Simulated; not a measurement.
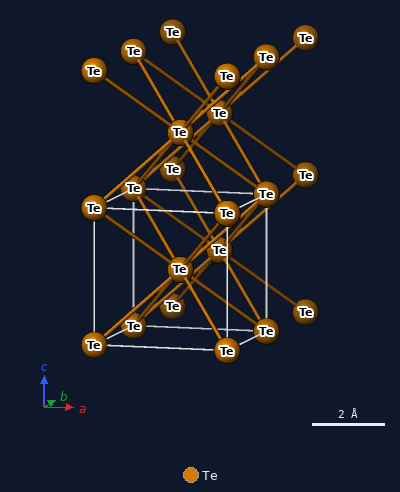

Figure 1. The structure as given in the input (ball-and-stick view of the cell 2 times as large as that of the calculation, set on its symmetry axes, repeated 1 × 2 × 2, seen slightly off an axis). An atom can appear more than once, as a periodic image. Near neighbours in the periodic cell (some may lie outside the picture): Te has 8 Te at 3.35 Å.

**Geometry relaxation of Te**

Te (Im-3m, 1 atom in the cell), computed with DFT, PBEsol, PAW with the program's default frozen-core files, scalar-relativistic, no spin polarisation.

The structure was built on a prototype by a generator; it need not be a known phase. It belongs to a series of runs on one base structure; here: cell relaxed at zero pressure.

The input
```yaml
crystal:
  lattice:
    - [-1.9354383203, 1.9354383203, 1.9354383203]
    - [1.9354383203, -1.9354383203, 1.9354383203]
    - [1.9354383203, 1.9354383203, -1.9354383203]
  atoms:
    - { symbol: Te, position: [0.0, 0.0, 0.0] }
kpoints:
  mp_grid: { grid: [14, 14, 14] }
scf:
  occupations: { method: fermi_dirac, width: 0.1 }
hamiltonian:
  xc: pbesol
  pseudopotentials: { kind: paw }
output:
  forces: true
  stress: true
  write_density: true
  write_potential: true
  elf: true
  volumetric_format: npy
relax:
  f_tol: 0.005
  max_steps: 40
  cell: {}
```

Machine: 1 thread of Arm Neoverse V1, 24 GiB of memory available, shared host.

Launched with:
```bash
dft run input.yaml --threads 1 --pin off --max-ram 3584MiB --backend cpu --events-out ev --progress --plain --runs-dir out
```

What the program printed
```
Engine: dft, aarch64-unknown-linux-gnu
Pseudopotentials: kind: paw
Pseudopotential: Te, paw, valence charge 16, recommended cutoff 420 eV (normal), Te.paw
Functional definition: PBEsol
  exchange = pbesol_x
  correlation = pbesol_c
Crystal: 1 atoms, lattice volume = 29.000 Å³
Basis set: ecut = 420 eV, 555 PW (Γ), exchange–correlation on 48×48×48 points (8 copies of the dense FFT grid, shifted against one another)
Bands: 12, of which v1, the nominal top of the filled ones, is band 8 counted from 1 (7 counted from 0)
Symmetry: 48 space group operations
Space group: Im-3m (ITA 229), of the structure as read, at distance tolerance 3.1e-5 Å
k-points: 104 of 2744
Non-local potential: Te, projectors of the file, l = 0: 2, l = 1: 2, l = 2: 2, l = 3: 2
PAW form: soft (Blöchl's): semilocal exchange-correlation on the pseudo side does not see the compensation charge
PAW frozen core: Te, regenerated for the run's functional, and the local potential with it (the file was generated under x = pbe(κ = 0.804, μ = 0.2195149727645171), c = pbe(β = 0.06672455060314922))
PAW one-centre angular grid: Te, 590 points (default); XC on 64 Gauss nodes
Initial density: superposition of atomic densities (neutral atoms: chi_scale 0, normalization atom), corrected by the library's trained network
Initial wavefunctions: pseudopotential atomic-orbital guess
Functional: x = pbesol(κ = 0.804, μ = 0.12345679012345678), c = pbesol(β = 0.046)
SCF iter   1: F=—  HF=-6901.273183 eV  |F-HF|=—  |Δ(HF+E_count)|=         —  Δρ=1.91e-3  dr2=4.06e-4  ethr=1.77e-3  ⟨swp⟩=5.2  Hψ=7499  notcnv=0
preconditioner: auto → Kerker (q_TF=auto, 2.471 Å⁻¹)  [metal: Δε(μ)=0.041 eV  Ē_g=12.343 eV  σ=0.100 eV  W_gap=0.10  n_scr=12 (ndim 8)  ℏωp=16.9 eV  f_vac=0.000  D(μ)=0.78/eV (n_scr^D=0)]
SCF iter   2: F=—  HF=-6901.272526 eV  |F-HF|=—  |Δ(HF+E_count)|=   6.57e-4  Δρ=1.04e-3  dr2=1.82e-4  ethr=2.54e-6  ⟨swp⟩=2.4  Hψ=2672  notcnv=0
SCF iter   3: F=—  HF=-6901.272529 eV  |F-HF|=—  |Δ(HF+E_count)|=   2.77e-6  Δρ=1.98e-4  dr2=8.41e-6  ethr=1.14e-6  ⟨swp⟩=2.0  Hψ=2083  notcnv=0
SCF iter   4: F=—  HF=-6901.272519 eV  |F-HF|=—  |Δ(HF+E_count)|=   9.52e-6  Δρ=1.22e-4  dr2=3.82e-6  ethr=5.26e-8  ⟨swp⟩=2.0  Hψ=2097  notcnv=0
SCF iter   5: F=—  HF=-6901.272520 eV  |F-HF|=—  |Δ(HF+E_count)|=   1.21e-6  Δρ=4.24e-5  dr2=6.51e-7  ethr=2.38e-8  ⟨swp⟩=1.0  Hψ=1246  notcnv=0
SCF iter   6: F=-6901.272520 eV  HF=-6901.272520 eV  |F-HF|=5.85e-8  |Δ(HF+E_count)|=   1.57e-8  Δρ=1.20e-5  dr2=6.94e-8  ethr=6.25e-10  ⟨swp⟩=6.3  Hψ=7011  notcnv=0
SCF 1 converged in 6 iterations: F = -6901.272520 eV  dr2 = 6.94e-8
  greatest PAW one-centre occupation: 0.998 electrons in one spin orbital (limit 2), on the Te atom at site 0 (counted from 0), in its partial waves of l = 2
relax step   1: F+E_penalty+E_count = -6901.27252039 eV  Δ(F+E_penalty+E_count) = +0.000e0 eV  max|allowed force component| = 0.000e0 eV/Å  Δτ_max = 0.0000 Å  P = -3.691 GPa  Ω = 29.000 Å³  (6 SCF iters, dr2 threshold 1.00e-7 eV, accepted)
Crystal: 1 atoms, lattice volume = 26.701 Å³
Basis set: ecut = 420 eV, 531 PW (Γ), exchange–correlation on 48×48×48 points (8 copies of the dense FFT grid, shifted against one another)
Initial density: handed on by an earlier stage of this run
Initial wavefunctions: those handed on with the density
iter 1 solved again at ethr=1.83e-6 eV; its pass at ethr=3.10e-3 eV (dr2=2.93e-4 eV) is discarded
SCF iter   1: F=—  HF=-6901.294643 eV  |F-HF|=—  |Δ(HF+E_count)|=         —  Δρ=9.76e-4  dr2=2.58e-4  ethr=1.83e-6  ⟨swp⟩=2.4  Hψ=11277  notcnv=0
preconditioner: auto → Kerker (q_TF=auto, 2.505 Å⁻¹)  [metal: Δε(μ)=0.050 eV  Ē_g=12.792 eV  σ=0.100 eV  W_gap=0.12  n_scr=12 (ndim 8)  ℏωp=17.6 eV  f_vac=0.000  D(μ)=0.75/eV (n_scr^D=0)]
SCF iter   2: F=—  HF=-6901.294639 eV  |F-HF|=—  |Δ(HF+E_count)|=   3.30e-6  Δρ=6.75e-4  dr2=1.24e-4  ethr=1.61e-6  ⟨swp⟩=1.0  Hψ=1248  notcnv=0
SCF iter   3: F=—  HF=-6901.294633 eV  |F-HF|=—  |Δ(HF+E_count)|=   6.38e-6  Δρ=1.03e-4  dr2=3.21e-6  ethr=7.72e-7  ⟨swp⟩=1.2  Hψ=1306  notcnv=0
SCF iter   4: F=—  HF=-6901.294635 eV  |F-HF|=—  |Δ(HF+E_count)|=   2.32e-6  Δρ=3.43e-5  dr2=1.07e-7  ethr=2.01e-8  ⟨swp⟩=2.2  Hψ=1684  notcnv=0
SCF iter   5: F=-6901.294635 eV  HF=-6901.294635 eV  |F-HF|=6.04e-10  |Δ(HF+E_count)|=   1.41e-7  Δρ=3.24e-6  dr2=3.45e-9  ethr=6.25e-10  ⟨swp⟩=8.1  Hψ=6615  notcnv=0
SCF 2 converged in 5 iterations: F = -6901.294635 eV  dr2 = 3.45e-9
relax step   2: F+E_penalty+E_count = -6901.29463529 eV  Δ(F+E_penalty+E_count) = -2.211e-2 eV  max|allowed force component| = 0.000e0 eV/Å  Δτ_max = 0.0000 Å  P = +1.062 GPa  Ω = 26.701 Å³  energy of the carried Pulay correction = +5.098e-4 eV  (5 SCF iters, dr2 threshold 1.00e-7 eV, accepted)
Crystal: 1 atoms, lattice volume = 27.182 Å³
iter 1 solved again at ethr=1.33e-7 eV; its pass at ethr=3.10e-3 eV (dr2=2.12e-5 eV) is discarded
SCF iter   1: F=—  HF=-6901.295890 eV  |F-HF|=—  |Δ(HF+E_count)|=         —  Δρ=2.23e-4  dr2=1.38e-5  ethr=1.33e-7  ⟨swp⟩=2.6  Hψ=10845  notcnv=0
preconditioner: auto → Kerker (q_TF=auto, 2.498 Å⁻¹)  [metal: Δε(μ)=0.068 eV  Ē_g=12.691 eV  σ=0.100 eV  W_gap=0.17  n_scr=12 (ndim 8)  ℏωp=17.4 eV  f_vac=0.000  D(μ)=0.76/eV (n_scr^D=0)]
SCF iter   2: F=—  HF=-6901.295891 eV  |F-HF|=—  |Δ(HF+E_count)|=   4.42e-7  Δρ=1.55e-4  dr2=6.66e-6  ethr=8.60e-8  ⟨swp⟩=1.0  Hψ=1248  notcnv=0
SCF iter   3: F=—  HF=-6901.295891 eV  |F-HF|=—  |Δ(HF+E_count)|=   2.06e-7  Δρ=2.31e-5  dr2=1.69e-7  ethr=4.16e-8  ⟨swp⟩=1.0  Hψ=1248  notcnv=0
SCF iter   4: F=-6901.295891 eV  HF=-6901.295891 eV  |F-HF|=5.66e-9  |Δ(HF+E_count)|=   3.95e-8  Δρ=7.34e-6  dr2=5.86e-9  ethr=6.25e-10  ⟨swp⟩=8.2  Hψ=6400  notcnv=0
SCF 3 converged in 4 iterations: F = -6901.295891 eV  dr2 = 5.86e-9
relax step   3: F+E_penalty+E_count = -6901.29589066 eV  Δ(F+E_penalty+E_count) = -1.255e-3 eV  max|allowed force component| = 0.000e0 eV/Å  Δτ_max = 0.0000 Å  P = -0.131 GPa  Ω = 27.182 Å³  energy of the carried Pulay correction = +3.971e-4 eV  (4 SCF iters, dr2 threshold 1.00e-7 eV, accepted)
Crystal: 1 atoms, lattice volume = 27.128 Å³
iter 1 solved again at ethr=4.17e-9 eV; its pass at ethr=3.10e-3 eV (dr2=6.67e-7 eV) is discarded
SCF iter   1: F=—  HF=-6901.295925 eV  |F-HF|=—  |Δ(HF+E_count)|=         —  Δρ=2.69e-5  dr2=1.62e-7  ethr=4.17e-9  ⟨swp⟩=3.0  Hψ=10255  notcnv=0
preconditioner: auto → Kerker (q_TF=auto, 2.498 Å⁻¹)  [metal: Δε(μ)=0.066 eV  Ē_g=12.702 eV  σ=0.100 eV  W_gap=0.16  n_scr=12 (ndim 8)  ℏωp=17.5 eV  f_vac=0.000  D(μ)=0.76/eV (n_scr^D=0)]
SCF iter   2: F=—  HF=-6901.295926 eV  |F-HF|=—  |Δ(HF+E_count)|=   4.08e-7  Δρ=1.82e-5  dr2=7.64e-8  ethr=1.01e-9  ⟨swp⟩=1.0  Hψ=1248  notcnv=0
SCF iter   3: F=-6901.295926 eV  HF=-6901.295926 eV  |F-HF|=1.05e-10  |Δ(HF+E_count)|=   1.33e-9  Δρ=2.97e-6  dr2=2.75e-9  ethr=2.68e-10  ⟨swp⟩=7.0  Hψ=5695  notcnv=0
SCF 4 converged in 3 iterations: F = -6901.295926 eV  dr2 = 2.75e-9
relax step   4: F+E_penalty+E_count = -6901.29592569 eV  Δ(F+E_penalty+E_count) = -3.503e-5 eV  max|allowed force component| = 0.000e0 eV/Å  Δτ_max = 0.0000 Å  P = -0.004 GPa  Ω = 27.128 Å³  energy of the carried Pulay correction = +4.095e-4 eV  (3 SCF iters, dr2 threshold 4.29e-8 eV, accepted)
Initial wavefunctions: pseudopotential atomic-orbital guess (no wavefunctions were taken with the density)
iter 1 solved again at ethr=1.89e-7 eV; its pass at ethr=3.10e-3 eV (dr2=3.02e-5 eV) is discarded
SCF iter   1: F=—  HF=-6901.295522 eV  |F-HF|=—  |Δ(HF+E_count)|=         —  Δρ=7.23e-5  dr2=2.06e-7  ethr=1.89e-7  ⟨swp⟩=3.0  Hψ=10621  notcnv=0
SCF iter   2: F=—  HF=-6901.295523 eV  |F-HF|=—  |Δ(HF+E_count)|=   1.07e-6  Δρ=3.65e-5  dr2=5.06e-8  ethr=1.29e-9  ⟨swp⟩=2.0  Hψ=2074  notcnv=0
SCF iter   3: F=—  HF=-6901.295523 eV  |F-HF|=—  |Δ(HF+E_count)|=   5.97e-8  Δρ=8.10e-6  dr2=5.09e-9  ethr=3.16e-10  ⟨swp⟩=2.0  Hψ=1880  notcnv=0
SCF iter   4: F=—  HF=-6901.295523 eV  |F-HF|=—  |Δ(HF+E_count)|=   1.81e-9  Δρ=6.96e-7  dr2=7.11e-11  ethr=3.18e-11  ⟨swp⟩=2.0  Hψ=1518  notcnv=0
SCF iter   5: F=-6901.295523 eV  HF=-6901.295523 eV  |F-HF|=9.09e-13  |Δ(HF+E_count)|=  4.55e-12  Δρ=7.81e-8  dr2=6.83e-13  ethr=1.00e-12  ⟨swp⟩=6.9  Hψ=6719  notcnv=0
SCF 5 converged in 5 iterations: F = -6901.295523 eV  dr2 = 6.83e-13
relax step   5: F+E_penalty+E_count = -6901.29552286 eV  Δ(F+E_penalty+E_count) = +4.028e-4 eV  max|allowed force component| = 0.000e0 eV/Å  Δτ_max = 0.0000 Å  P = -0.008 GPa  Ω = 27.128 Å³  stress off target by 7.58e-3 GPa  SCF on the basis re-selected at this cell (its energy is not comparable with the rows above)  (5 SCF iters)
```

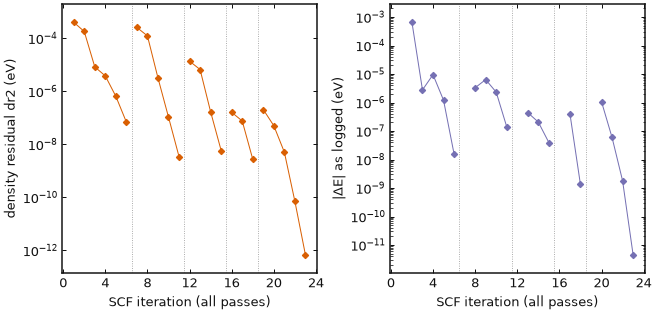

Figure 2. Convergence of the self-consistent field: density residual dr2 and size of the energy change against the SCF iteration. The dotted lines part the SCF passes of the relaxation: geometry steps, rejected trials and re-solves on a re-selected basis. The 5 passes take 3 to 6 iterations each, 23 in all.

```
basis re-selected at this cell: Δ(F+E_penalty+E_count) = +4.028e-4 eV, ΔP = -0.004 GPa vs the last step (what re-selecting the basis moved, of the pressure what is left beyond the Pulay correction that the steps carried, after the strain that the cell walked since its last selection, with what the two solves' SCF thresholds leave and, on support functions, any second-order correction that the steps lacked; it is no measure of the basis error at this ecutwfc). This SCF's stress stands 7.58e-3 GPa from its target on what of the cell is left free (relax.cell.stress_tol is 5.00e-2 GPa) and its largest allowed force component is 0.00e0 eV/Å (relax.f_tol is 5.00e-3 eV/Å): within both
SCF converged after 5 iterations
Free energy (F): -6901.295523 eV
Harris-Foulkes:  -6901.295523 eV  (|F-HF|=9.09e-13)
Internal energy: -6901.269869 eV  (E = F + TS)
E sigma→0 (E₀):  -6901.282696 eV
Entropy (-TS):   -0.025653 eV (-25.653 meV/atom)
Fermi energy:    11.898391 eV
--- Per-component energies (eV) ---
  E_band       = -215.691706
  E_kinetic    = 181.139527
  E_local      = -985.005855  (includes V_loc(G=0)·N_el)
  E_nonlocal   = -308.188326
  E_hartree    = 690.276165
  E_xc         = -123.785937
  E_vxc        = -104.680118  (∫ρ·V_xc dr)
  E_paw        = -4584.257318  (= ΣΔE_a)
  E_vpaw       = -379.509071  (= ΣTr[D̂ρ^β])
  E_aug_tail   = -0.000202  (compensation charges beyond the density's cutoff)
  E_ewald      = -1771.822737
  E_core_change = 0.374815  (= ΣΔE_core)
  E_smearing   = -0.025653  (= −TS)
  E_closure    = -0.000000  (closes the sum)
  Σ components = -6901.295523   (vs F -6901.295523, Δ=0.00e0)
--- Forces (eV/Å), atoms counted from 1 ---
  atom   1  Te     0.00000000     0.00000000    -0.00000000
  max |Σ_I F_I| component: 1.31e-31 eV/Å
--- Stress (GPa, compression-positive) ---
       -0.007582       0.000000      -0.000000
        0.000000      -0.007582       0.000000
        0.000000       0.000000      -0.007582
  P = ⅓ Tr σ = -0.0076 GPa (-0.076 kbar)
--- Band table (eV; the first three rows and the last of 104) ---
  k-point 0: bands = ["-25.3210", "-25.3210", "-25.3210", "-25.2914", "-25.2914", "-2.3638", "15.1514", "15.1514", "15.1514", "22.2344", "22.2650", "22.2650"]
  k-point 1: bands = ["-25.3214", "-25.3200", "-25.3182", "-25.2919", "-25.2915", "-2.2656", "14.4453", "14.8938", "15.0968", "21.5149", "21.5900", "22.6986"]
  k-point 2: bands = ["-25.3226", "-25.3171", "-25.3104", "-25.2933", "-25.2920", "-1.9737", "12.8419", "14.2801", "14.9410", "20.2862", "20.6689", "22.8051"]
  k-point 103: bands = ["-25.3220", "-25.3220", "-25.2694", "-25.2694", "-25.2694", "3.3736", "8.7987", "8.7987", "8.7987", "14.6278", "14.6278", "28.6253"]
--- Relaxed structure (4 steps of the walk, 4 accepted, 1 SCFs on fresh bases) ---
  F+E_penalty+E_count = -6901.29552286 eV   max|allowed force component| = 0.000e0 eV/Å   (the final SCF, on the basis selected at the relaxed cell)
  cell:  # Å, volume = 27.1284 Å³
    - [-1.8928727494498054, 1.8928727494498054, 1.8928727494498054]
    - [1.8928727494498054, -1.8928727494498054, 1.8928727494498054]
    - [1.8928727494498054, 1.8928727494498054, -1.8928727494498054]
  atoms:
    - { symbol: Te, position: [0.0, 0.0, 0.0] }
```

File rho_z.tsv
```
# z_ang	rho[e/angstrom^3]
# format = dft-planar-average/11
# lattice	-1.892872749	1.892872749	1.892872749
# lattice	1.892872749	-1.892872749	1.892872749
# lattice	1.892872749	1.892872749	-1.892872749
# sites	1
# site	52	0.000000000	0.000000000	0.000000000
0.000000	1.485060e0
0.136606	1.419143e0
0.273213	1.238885e0
0.409819	9.906146e-1
0.546425	7.326071e-1
0.683032	5.148561e-1
0.819638	3.634330e-1
0.956244	2.741079e-1
1.092851	2.229733e-1
1.229457	1.890174e-1
1.366063	1.650747e-1
1.502670	1.509869e-1
1.639276	1.464470e-1
1.775882	1.509869e-1
1.912489	1.650747e-1
2.049095	1.890174e-1
2.185701	2.229733e-1
2.322308	2.741079e-1
2.458914	3.634330e-1
2.595520	5.148561e-1
2.732126	7.326071e-1
2.868733	9.906146e-1
3.005339	1.238885e0
3.141945	1.419143e0
```

Trajectory as extended XYZ (Å, eV, eV/Å), 5 frames, from step=1 to step=5
```
1
Lattice="-1.9354 1.9354 1.9354 1.9354 -1.9354 1.9354 1.9354 1.9354 -1.9354" Properties=species:S:1:pos:R:3:forces:R:3 step=1 energy=-6901.27252 pressure_GPa=-3.69
Te    0.0000    0.0000    0.0000    0.0000   0.0000   0.0000
1
Lattice="-1.8829 1.8829 1.8829 1.8829 -1.8829 1.8829 1.8829 1.8829 -1.8829" Properties=species:S:1:pos:R:3:forces:R:3 step=2 energy=-6901.29464 pressure_GPa=1.06
Te    0.0000    0.0000    0.0000    0.0000   0.0000   0.0000
1
Lattice="-1.8941 1.8941 1.8941 1.8941 -1.8941 1.8941 1.8941 1.8941 -1.8941" Properties=species:S:1:pos:R:3:forces:R:3 step=3 energy=-6901.29589 pressure_GPa=-0.13
Te    0.0000    0.0000    0.0000    0.0000   0.0000   0.0000
1
Lattice="-1.8929 1.8929 1.8929 1.8929 -1.8929 1.8929 1.8929 1.8929 -1.8929" Properties=species:S:1:pos:R:3:forces:R:3 step=4 energy=-6901.29593 pressure_GPa=-0.00
Te    0.0000    0.0000    0.0000    0.0000   0.0000   0.0000
1
Lattice="-1.8929 1.8929 1.8929 1.8929 -1.8929 1.8929 1.8929 1.8929 -1.8929" Properties=species:S:1:pos:R:3:forces:R:3 step=5 energy=-6901.29552 pressure_GPa=-0.01
Te    0.0000    0.0000    0.0000    0.0000   0.0000   0.0000
```

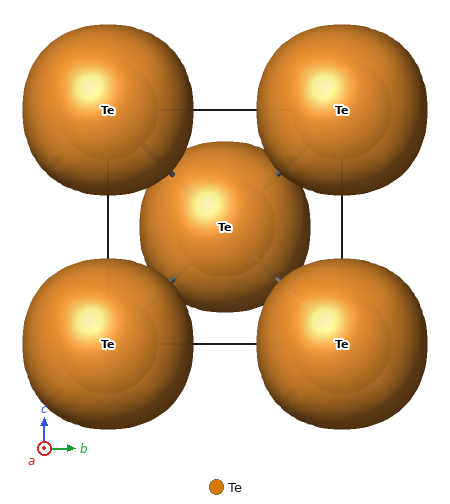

Figure 3. Isosurface of the electron localisation function at 0.45 (orange), seen along the a axis. Only the valence region is drawn (cores and ρ < 0.01 e/Å³ removed). Sticks mark near contacts. The outline is the cell set on symmetry axes. Profiles from the grid: Te–Te (3.28 Å): the ELF is about 0.40 at the midpoint. In a PAW calculation such maps are meaningful between the atoms, not at the nuclei.

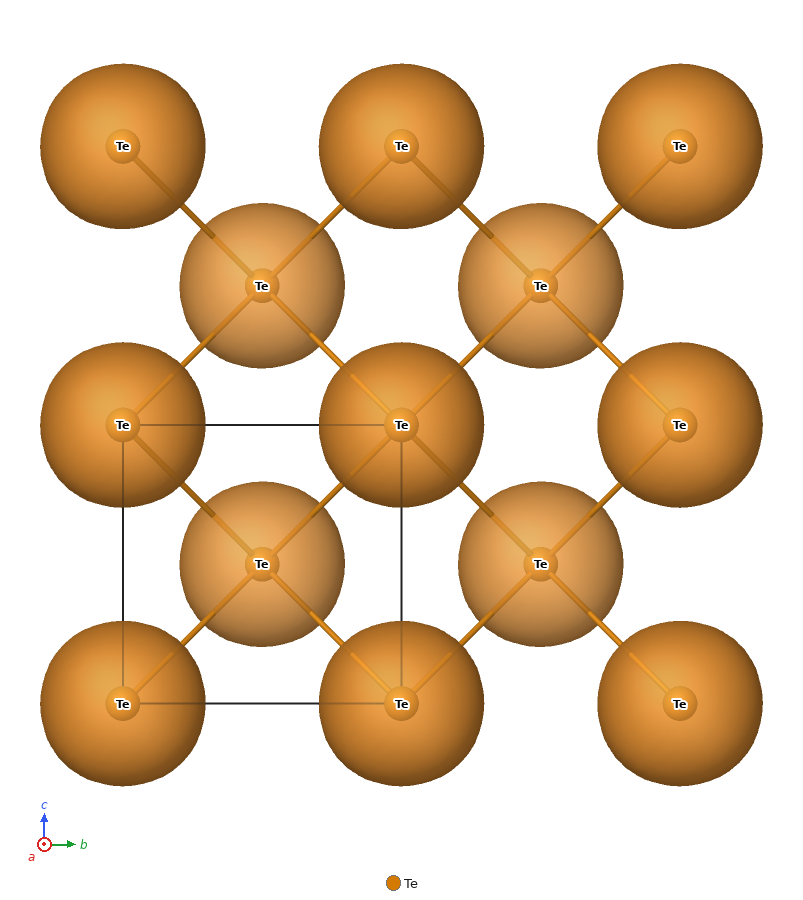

Figure 4. Isosurface of the valence pseudo-density at 0.4 e/Å³ (orange), seen along the a axis. Sticks mark near contacts. The outline is the cell set on symmetry axes. At this value the density breaks into separate islands; it holds about 80 % of the electrons treated as valence. It is pinched off along the Te–Te (3.28 Å) contacts. On the grid the lowest density along these lines, outside the cores, is 0.2 e/Å³ (Te–Te, 3.28 Å).

Key numbers

- outcome: converged
- space group (tolerance 0.01 Å): Im-3m (229)
- electrons treated: 16
- free energy: −6901.2955 eV
- Fermi energy: 11.898 eV
- pressure: −0.01 GPa
- final volume: 27.13 Å³
- largest force (length of the vector) at the end: under 0.001 eV/Å
- final cell: a = 3.279 Å, b = 3.279 Å, c = 3.279 Å, α = 109.47°, β = 109.47°, γ = 109.47°
- wall time: 9.6 s
- peak memory: 0.32 GiB
